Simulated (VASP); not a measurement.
# A VASP study of BaTiO3 (AM05): structure first, properties next, part 2 of 6

What structure does BaTiO3 take at this level, and what are its properties? The start is a cell from a database of measured crystal structures.

VASP 6.6.1; AM05; plane waves and PAW (Ba_sv, Ti_sv, O).

So far, gap on the k-mesh (eV): step 2 (full relaxation (AM05)) 2.42. The relaxed cell has a = 5.674, c = 6.986 Å (conventional setting).

### Step 3. Second relaxation

A relaxation keeps the plane waves of the cell it began with, so it is repeated from the new cell, on a basis made for it.

Input file INCAR:

```
SYSTEM = BaTiO3
PREC = Accurate
ENCUT = 520
EDIFF = 1E-06
NELM = 100
ISMEAR = 0
SIGMA = 0.05
LREAL = .FALSE.
ALGO = Normal
GGA = AM
NBANDS = 26
LASPH = .TRUE.
LORBIT = 11
LWAVE = .FALSE.
LCHARG = .FALSE.
KPAR = 4
IBRION = 2
NSW = 60
ISIF = 3
EDIFFG = -0.01
```

Input file POSCAR:

```
BaTiO3
1.0
    2.8370144333      1.6379510467      2.3287586525
   -2.8370144333      1.6379510467      2.3287586525
    0.0000000000     -3.2759020935      2.3287586525
Ba Ti O
1 1 3
Direct
    0.9967691348      0.9967691348      0.9967691348
    0.4832457375      0.4832457375      0.4832457375
    0.5100358558      0.5100358558      0.0191134162
    0.0191134162      0.5100358558      0.5100358558
    0.5100358558      0.0191134162      0.5100358558
```

Input file KPOINTS:

```
Automatic mesh
0
Gamma
6 6 6
0 0 0
```

The projector-augmented-wave data sets are Ba_sv, Ti_sv and O (PBE family, release 64).

Launch:

```console
> mpirun -np 4 vasp_std
```

The program printed:

```text
[banner, memory and clock lines left out]
running    4 mpi-ranks, on    1 nodes
 distrk:  each k-point on    1 cores,    4 groups
 distr:  one band on    1 cores,    1 groups

 POSCAR found type information on POSCAR BaTiO
 POSCAR found :  3 types and       5 ions
 [... a notice as in an earlier step ...]

 LDA part: xc-table for (Slater+PW92), standard interpolation
 POSCAR, INCAR and KPOINTS ok, starting setup
 FFT: planning ... GRIDC
 FFT: planning ... GRID_SOFT
 FFT: planning ... GRID
 WAVECAR not read
 entering main loop
       N       E                     dE             d eps       ncg     rms          rms(c)
DAV:   1     0.443407175833E+03    0.44341E+03   -0.21131E+04  1664   0.166E+03
DAV:   2    -0.158232320738E+01   -0.44499E+03   -0.43026E+03  1984   0.454E+02
DAV:   3    -0.485874640886E+02   -0.47005E+02   -0.46287E+02  2356   0.141E+02
DAV:   4    -0.505447356442E+02   -0.19573E+01   -0.19543E+01  2454   0.264E+01
DAV:   5    -0.505999775136E+02   -0.55242E-01   -0.55229E-01  2290   0.338E+00    0.234E+01
DAV:   6    -0.410074196905E+02    0.95926E+01   -0.59567E+01  2550   0.718E+01    0.998E+00
DAV:   7    -0.409657615579E+02    0.41658E-01   -0.11264E+01  2260   0.248E+01    0.704E+00
DAV:   8    -0.407929818004E+02    0.17278E+00   -0.96614E-01  2180   0.932E+00    0.281E+00
DAV:   9    -0.408222281558E+02   -0.29246E-01   -0.23781E-01  2336   0.342E+00    0.118E+00
DAV:  10    -0.408091690043E+02    0.13059E-01   -0.89894E-02  2182   0.315E+00    0.354E-01
DAV:  11    -0.408085198314E+02    0.64917E-03   -0.40394E-03  2282   0.507E-01    0.762E-02
DAV:  12    -0.408085696309E+02   -0.49799E-04   -0.51458E-04  1900   0.229E-01    0.321E-02
DAV:  13    -0.408085597510E+02    0.98798E-05   -0.77622E-05  2588   0.692E-02    0.159E-02
DAV:  14    -0.408085612566E+02   -0.15056E-05   -0.54609E-06  1826   0.186E-02    0.660E-03
DAV:  15    -0.408085609156E+02    0.34107E-06   -0.13589E-06  1056   0.956E-03
   1 F= -.40808561E+02 E0= -.40808561E+02  d E =-.408086E+02
 curvature:   0.00 expect dE= 0.000E+00 dE for cont linesearch  0.000E+00
 trial: gam= 0.00000 g(F)=  0.182E-05 g(S)=  0.455E-06 ort = 0.000E+00 (trialstep = 0.100E+01)
 search vector abs. value=  0.227E-05
 reached required accuracy - stopping structural energy minimisation
```

Wall time 12 s (4 MPI ranks of AMD EPYC 9R14 (Zen 4), shared host); peak memory 0.72 GiB.

Parts of OUTCAR (step 3):

```text
  LATTYP: Found a trigonal (rhomboedric) cell.
 ALAT       =     4.0192849349
 COS(alpha) =     0.0035500363

The static configuration has the point symmetry C_3v.

 Found     32 irreducible k-points:

   ENCUT  =  520.0 eV  38.22 Ry    6.18 a.u.   7.47  7.47  7.47*2*pi/ulx,y,z

   NELECT =      40.0000    total number of electrons

 E-fermi :   3.9173

 k-point     1 :       0.0000    0.0000    0.0000
  band No.  band energies     occupation
    ...
     16       2.2388      2.00000
     17       2.5330      2.00000
     18       2.9840      2.00000
     19       3.1352      2.00000
     20       3.1352      2.00000
     21       6.0067      0.00000
     22       6.0067      0.00000
     23       6.1714      0.00000
     24       8.1138      0.00000
     25       8.1138      0.00000
    ...

 k-point     2 :       0.1667   -0.0000    0.0000
  band No.  band energies     occupation
    ...
     16       1.9929      2.00000
     17       2.3458      2.00000
     18       2.6042      2.00000
     19       3.0271      2.00000
     20       3.0571      2.00000
     21       6.0474      0.00000
     22       6.3648      0.00000
     23       6.3916      0.00000
     24       8.1097      0.00000
     25       8.7100      0.00000
    ...

  Total        0.0042045      0.0042045      0.0034384      0.0000000     -0.0000000      0.0000000
  in kB        0.1037485      0.1037485      0.0848467      0.0000000     -0.0000000      0.0000000
  external PRESSURE =       0.0974479 kB  Pullay stress =       0.0000000 kB

  energy-cutoff  :      520.00
  volume of cell :       64.93
      direct lattice vectors                 reciprocal lattice vectors
     2.837014433  1.637951047  2.328758652     0.176241613  0.101753143  0.143137776
    -2.837014433  1.637951047  2.328758652    -0.176241613  0.101753143  0.143137776
     0.000000000 -3.275902094  2.328758652     0.000000000 -0.203506285  0.143137776

 POSITION                                       TOTAL-FORCE (eV/Angst)
 -----------------------------------------------------------------------------------
      0.00000     -0.00000      6.96370        -0.000000     -0.000000      0.005286
      0.00000     -0.00000      3.37609        -0.000000      0.000000     -0.000447
      0.00000      1.60821      2.42001        -0.000000     -0.000764     -0.001613
     -1.39275     -0.80411      2.42001         0.000662      0.000382     -0.001613
      1.39275     -0.80411      2.42001        -0.000662      0.000382     -0.001613
 -----------------------------------------------------------------------------------
    total drift:                               -0.000000      0.000002      0.000320

  FREE ENERGIE OF THE ION-ELECTRON SYSTEM (eV)
  ---------------------------------------------------
  free  energy   TOTEN  =       -40.8085609156 eV

  energy  without entropy=      -40.8085609156  energy(sigma->0) =      -40.80856092

 total charge
# of ion       s       p       d       tot
------------------------------------------
    1        2.001   5.639   0.327   7.967
    2        2.225   6.280   1.810  10.315
    3        1.562   3.453   0.000   5.016
    4        1.562   3.453   0.000   5.016
    5        1.562   3.453   0.000   5.016
--------------------------------------------------
tot          8.914  22.278   2.137  33.329

[... 4 parts as in an earlier step ...]

[... 7 further parts left out ...]
```

Little changed from the start: no atom moved by 0.005 Å and no cell edge by 0.1 %.

Numbers from this step:

```
Fermi energy                    : 3.917 eV
pressure                        : 0.009745 GPa
SCF cycles over all ionic steps : 15
least direct gap on the k-mesh  : 2.872 eV
```

It ends with a largest force of 0.005 eV/Å and a pressure of 0.01 GPa. The volume moved by under 0.01 %: the run met its threshold at the first step.

### Step 4. Single point with fields (AM05)

A single point on the relaxed cell gives a clean self-consistent state, with density, ELF and potential written out.

Changes to INCAR since step 3:

```diff
@@ -14,7 +14,5 @@
 LWAVE = .FALSE.
-LCHARG = .FALSE.
-KPAR = 4
-IBRION = 2
-NSW = 60
-ISIF = 3
-EDIFFG = -0.01
+LCHARG = .TRUE.
+ISIF = 2
+LELF = .TRUE.
+LVHAR = .TRUE.
```

POSCAR is that of step 3.

KPOINTS is that of step 3.

Launch:

```console
> mpirun -np 4 vasp_std
```

The program printed:

```text
[banner, memory and clock lines left out]
running    4 mpi-ranks, on    1 nodes
 distrk:  each k-point on    4 cores,    1 groups
 distr:  one band on    1 cores,    4 groups

 POSCAR found type information on POSCAR BaTiO
 POSCAR found :  3 types and       5 ions
 [... a notice as in an earlier step ...]

 LDA part: xc-table for (Slater+PW92), standard interpolation
|                                                                             |
|           W    W    AA    RRRRR   N    N  II  N    N   GGGG   !!!           |
|           W    W   A  A   R    R  NN   N  II  NN   N  G    G  !!!           |
|           W    W  A    A  R    R  N N  N  II  N N  N  G       !!!           |
|           W WW W  AAAAAA  RRRRR   N  N N  II  N  N N  G  GGG   !            |
|           WW  WW  A    A  R   R   N   NN  II  N   NN  G    G                |
|           W    W  A    A  R    R  N    N  II  N    N   GGGG   !!!           |
|                                                                             |
|     The number of bands has been changed from the values supplied in        |
|     The orbitals not found in the WAVECAR file will be initialized with     |
|     random numbers, which is usually adequate. For correlated               |
|     calculations, however, you should redo the groundstate calculation.     |
|     I found NBANDS = 26. Now, NBANDS = 28.                                  |
|                                                                             |

 POSCAR, INCAR and KPOINTS ok, starting setup
 FFT: planning ... GRIDC
 FFT: planning ... GRID_SOFT
 FFT: planning ... GRID
 WAVECAR not read
 entering main loop
       N       E                     dE             d eps       ncg     rms          rms(c)
DAV:   1     0.439434101966E+03    0.43943E+03   -0.20799E+04  1792   0.154E+03
DAV:   2    -0.308323032170E+01   -0.44252E+03   -0.42047E+03  2036   0.431E+02
DAV:   3    -0.484606243136E+02   -0.45377E+02   -0.44954E+02  2528   0.135E+02
DAV:   4    -0.505381592721E+02   -0.20775E+01   -0.20725E+01  2664   0.254E+01
DAV:   5    -0.505996427746E+02   -0.61484E-01   -0.61438E-01  2480   0.340E+00    0.234E+01
DAV:   6    -0.410278794498E+02    0.95718E+01   -0.50990E+01  2672   0.667E+01    0.994E+00
DAV:   7    -0.409841105463E+02    0.43769E-01   -0.10425E+01  2388   0.239E+01    0.728E+00
DAV:   8    -0.407976791001E+02    0.18643E+00   -0.70438E-01  2216   0.805E+00    0.324E+00
DAV:   9    -0.408306204231E+02   -0.32941E-01   -0.27436E-01  2572   0.413E+00    0.143E+00
DAV:  10    -0.408103497797E+02    0.20271E-01   -0.13332E-01  2044   0.395E+00    0.448E-01
DAV:  11    -0.408085581852E+02    0.17916E-02   -0.11659E-02  2468   0.793E-01    0.100E-01
DAV:  12    -0.408088582235E+02   -0.30004E-03   -0.19626E-03  2656   0.389E-01    0.158E-01
DAV:  13    -0.408085585575E+02    0.29967E-03   -0.11637E-03  2236   0.356E-01    0.143E-02
DAV:  14    -0.408085595923E+02   -0.10348E-05   -0.43176E-05  2160   0.543E-02    0.558E-03
DAV:  15    -0.408085610370E+02   -0.14447E-05   -0.42471E-06  2308   0.150E-02    0.323E-03
DAV:  16    -0.408085609164E+02    0.12060E-06   -0.22266E-07  1200   0.410E-03
   1 F= -.40808561E+02 E0= -.40808561E+02  d E =-.716371E-21
```

Elapsed: 13 s, on 4 MPI ranks; peak memory 0.47 GiB.

OUTCAR, selected parts (step 4):

```text
The static configuration has the point symmetry C_3v.

 Found     32 irreducible k-points:

   k-points           NKPTS =     32   k-points in BZ     NKDIM =     32   number of bands    NBANDS=     28

   NELECT =      40.0000    total number of electrons

 E-fermi :   3.9020

 k-point     1 :       0.0000    0.0000    0.0000
  band No.  band energies     occupation
    ...
     16       2.2389      2.00000
     17       2.5331      2.00000
     18       2.9841      2.00000
     19       3.1353      2.00000
     20       3.1353      2.00000
     21       6.0071      0.00000
     22       6.0071      0.00000
     23       6.1718      0.00000
     24       8.1143      0.00000
     25       8.1143      0.00000
    ...

 k-point     2 :       0.1667   -0.0000    0.0000
  band No.  band energies     occupation
    ...
     16       1.9930      2.00000
     17       2.3458      2.00000
     18       2.6043      2.00000
     19       3.0272      2.00000
     20       3.0572      2.00000
     21       6.0478      0.00000
     22       6.3652      0.00000
     23       6.3920      0.00000
     24       8.1102      0.00000
     25       8.7105      0.00000
    ...

  Total        0.0016036      0.0016036      0.0007151      0.0000000     -0.0000000      0.0000000
  in kB        0.0395712      0.0395712      0.0176461      0.0000000     -0.0000000      0.0000000
  external PRESSURE =       0.0322629 kB  Pullay stress =       0.0000000 kB

 POSITION                                       TOTAL-FORCE (eV/Angst)
 -----------------------------------------------------------------------------------
      0.00000     -0.00000      6.96370        -0.000000     -0.000000      0.005322
      0.00000     -0.00000      3.37609        -0.000000      0.000000     -0.000473
      0.00000      1.60821      2.42001        -0.000000     -0.000610     -0.001617
     -1.39275     -0.80411      2.42001         0.000528      0.000305     -0.001617
      1.39275     -0.80411      2.42001        -0.000528      0.000305     -0.001617
 -----------------------------------------------------------------------------------
    total drift:                               -0.000000      0.000002     -0.000145

  FREE ENERGIE OF THE ION-ELECTRON SYSTEM (eV)
  ---------------------------------------------------
  free  energy   TOTEN  =       -40.8085609164 eV

  energy  without entropy=      -40.8085609164  energy(sigma->0) =      -40.80856092

[... 8 parts as in an earlier step ...]

[... 5 further parts left out ...]
```

This step gave:

| Item | Value |
| --- | --- |
| electronic steps | 16 |
| bands | 28 |
| Fermi energy | 3.902 eV |
| pressure | 0.003226 GPa |

Valence electrons inside each PAW sphere by angular momentum. Sphere charges, by row:

| atom | s (e) | p (e) | d (e) | tot (e) |
| --- | --- | --- | --- | --- |
| Ba1 | 2.001 | 5.639 | 0.327 | 7.967 |
| Ti2 | 2.225 | 6.28 | 1.81 | 10.31 |
| O3 | 1.562 | 3.453 | 0 | 5.016 |
| O4 | 1.562 | 3.453 | 0 | 5.016 |
| O5 | 1.562 | 3.453 | 0 | 5.016 |

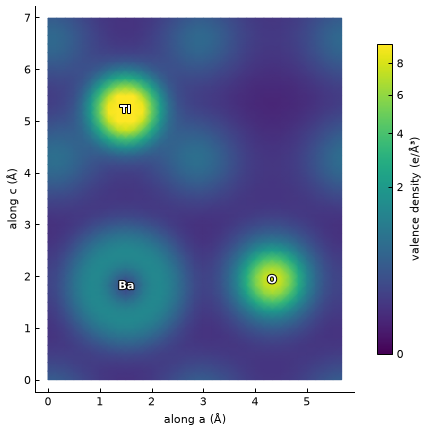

Valence density in the ac plane of the conventional cell at fractional y = 0.000, with atoms of Ba and Ti and O within 0.2 Å of it. It is the smooth field of the valence electrons, not physical close to the nuclei. The map starts off the cell's origin, so that atoms lie inside it. The colour scale is stretched toward low values.

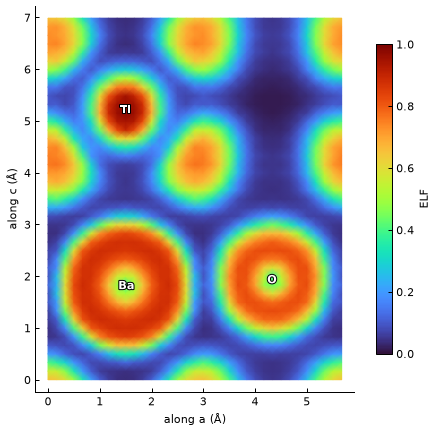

ELF in the ac plane of the conventional cell at fractional y = 0.000, with atoms of Ba and Ti and O within 0.2 Å of it. It is the smooth field of the valence electrons, not physical close to the nuclei. The map starts off the cell's origin, so that atoms lie inside it.

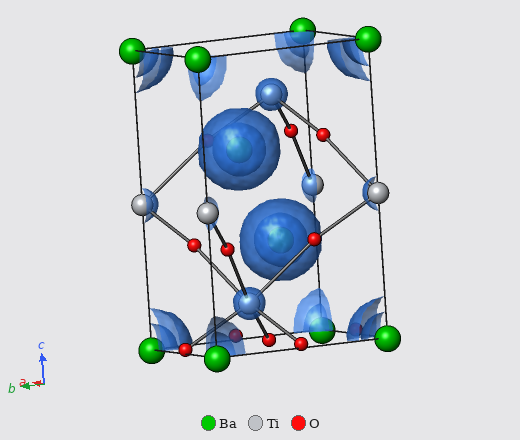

Surface of ELF = 0.85.

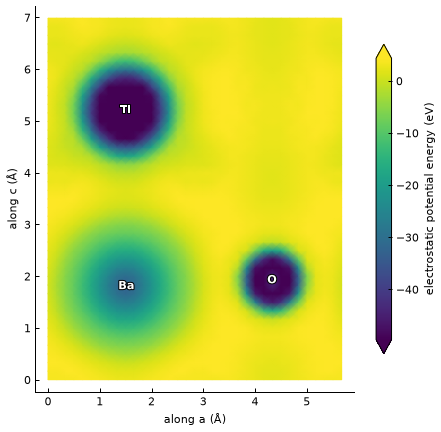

Electrostatic potential energy in the ac plane of the conventional cell at fractional y = 0.000, with atoms of Ba and Ti and O within 0.2 Å of it. With pseudopotentials it is smooth inside the atoms' cores, unlike the true potential. The map starts off the cell's origin, so that atoms lie inside it.

In this run the pressure is 0.00 GPa, small enough to go on.

(Continued in part 3 of 6.)

[Lines on the potential files, build, host, timing and source positions are cut from VASP's logs without a mark.]

[Logs are printed without paths, hosts, clocks, repeated set-up lines and the standing remarks that a program may print on its own settings, such as how far it seeks lower states.]

[Hosts, paths, dates, database ids (printed as entryN), source tags and the programs' standing remarks are cut or masked in the printed files.]

[A measured line is paired with the nearest computed mode of its activity, which favours agreement.]

[In band tables of VASP the shares of atoms and orbitals are scaled to a sum of 1 inside the atoms' spheres.]
